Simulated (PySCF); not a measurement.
C$_{5}$H$_{4}$ClP: NMR shielding calculation

System: C$_{5}$H$_{4}$ClP, SMILES Clc1ccccp1.
Method: GIAO BLYP/def2-TZVP NMR shielding, non-relativistic, gas phase (PySCF 2.14.0).

The geometry comes from this level: GFN2-xTB. It belongs to a series of runs on one base structure; here: BLYP/def2-TZVP; level_shift 0.1. Figures and captions count atoms from 1; the log counts them from 0 in places.

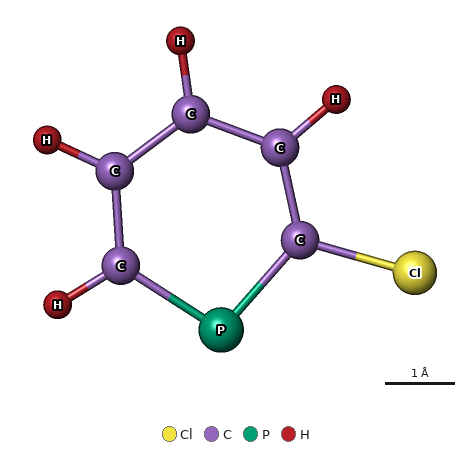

Fig. 1: The input geometry (ball-and-stick view, seen on its broad side). Bond lengths as drawn: C–C 1.38 to 1.39 Å, C–Cl 1.74 Å, C–H 1.08 Å and C–P 1.73 to 1.74 Å.

Input:
```
{"job": {"kind": "nmr", "xc": "BLYP", "basis": "def2-TZVP", "pop": false, "scf": {"level_shift": 0.1}}, "charge": 0, "multiplicity": 1}
Cl     2.825534    -1.612591    -0.108185
C      1.249098    -0.884803    -0.047341
C      1.170105     0.492616    -0.063942
C     -0.036144     1.171877    -0.018772
C     -1.258939     0.522434     0.048501
C     -1.386133    -0.849888     0.074454
P     -0.089038    -2.000292     0.030293
H      2.089790     1.058743    -0.114419
H     -0.018202     2.251458    -0.036138
H     -2.157932     1.123655     0.081915
H     -2.382713    -1.270539     0.127671
```

The first line tells a small driver script what to run in PySCF; the rest is the geometry in Å.

Run as:
```bash
OMP_NUM_THREADS=1 python <driver script> task.json out
```

What the program printed:
```
final grid: 101200 points
cycle   1  E = -994.4425046404  dE =  8.969e-01  |g| = 4.259e-01  |ddm| = 3.144e+00
cycle   2  E = -994.4025945128  dE =  3.991e-02  |g| = 5.761e-01  |ddm| = 8.739e-01
cycle   3  E = -994.4860181450  dE = -8.342e-02  |g| = 8.604e-02  |ddm| = 5.449e-01
cycle   4  E = -994.4879185278  dE = -1.900e-03  |g| = 3.813e-02  |ddm| = 2.341e-01
cycle   5  E = -994.4882067497  dE = -2.882e-04  |g| = 1.756e-02  |ddm| = 7.778e-02
cycle   6  E = -994.4882791134  dE = -7.236e-05  |g| = 2.949e-03  |ddm| = 1.850e-02
cycle   7  E = -994.4882811179  dE = -2.005e-06  |g| = 8.675e-04  |ddm| = 6.937e-03
cycle   8  E = -994.4882812745  dE = -1.566e-07  |g| = 3.016e-04  |ddm| = 1.182e-03
cycle   9  E = -994.4882812969  dE = -2.242e-08  |g| = 8.539e-05  |ddm| = 3.725e-04
cycle  10  E = -994.4882812986  dE = -1.641e-09  |g| = 3.790e-05  |ddm| = 1.282e-04
cycle  11  E = -994.4882812989  dE = -3.215e-10  |g| = 8.566e-06  |ddm| = 3.072e-05
level shift removed, Fock matrix diagonalised once more
converged SCF energy = -994.4882812989

GIAO shielding tensors (ppm)
atom      isotropic    diamagn.    paramagn.     s11        s22        s33       span
  0 Cl     577.706    1144.014    -566.308    354.304    476.710    902.103    547.799
  1 C       -2.986     247.727    -250.714   -151.678     33.346    109.373    261.051
  2 C       44.225     252.339    -208.114    -56.122     41.905    146.892    203.014
  3 C       48.988     253.773    -204.785    -51.918     35.282    163.599    215.516
  4 C       49.607     252.887    -203.280    -61.091     35.033    174.877    235.968
  5 C       18.335     249.677    -231.342   -142.340     32.541    164.804    307.144
  6 P       36.199     962.015    -925.816   -204.996    -80.600    394.192    599.188
  7 H       24.008      30.328      -6.320     20.381     22.132     29.510      9.129
  8 H       24.465      31.207      -6.743     21.520     23.990     27.884      6.363
  9 H       24.247      30.604      -6.357     21.254     23.816     27.671      6.417
 10 H       23.119      30.002      -6.883     19.388     22.127     27.841      8.454
```

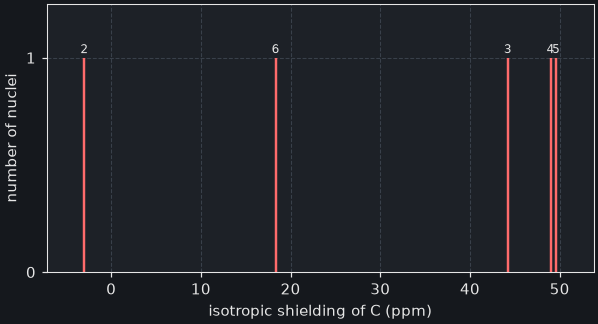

Fig. 2: Isotropic shieldings of the carbon nuclei in this fixed geometry, labelled by atom number; shielding grows to the right, so chemical shift grows to the left. The least shielded is C2 (−3.0 ppm), the most shielded C5 (49.6 ppm).

Key numbers:

```csv
quantity,value
outcome,converged
total energy,−994.488281 hartree
HOMO,−5.96 eV
LUMO,−2.39 eV
dipole moment,2.44 D
"isotropic shielding, Cl",577.7 ppm
"isotropic shielding, C",−3.0 to 49.6 ppm
"isotropic shielding, P",36.2 ppm
"isotropic shielding, H",23.1 to 24.5 ppm
hardware,"1 CPU thread, shared host"
wall time,41 s
peak memory,0.73 GiB
```

Notes:

Settings chosen away from the usual ones: BLYP/def2-TZVP; level_shift 0.1.

Hardware: one thread of Intel Xeon Platinum 8488C. The machine was shared with other jobs.
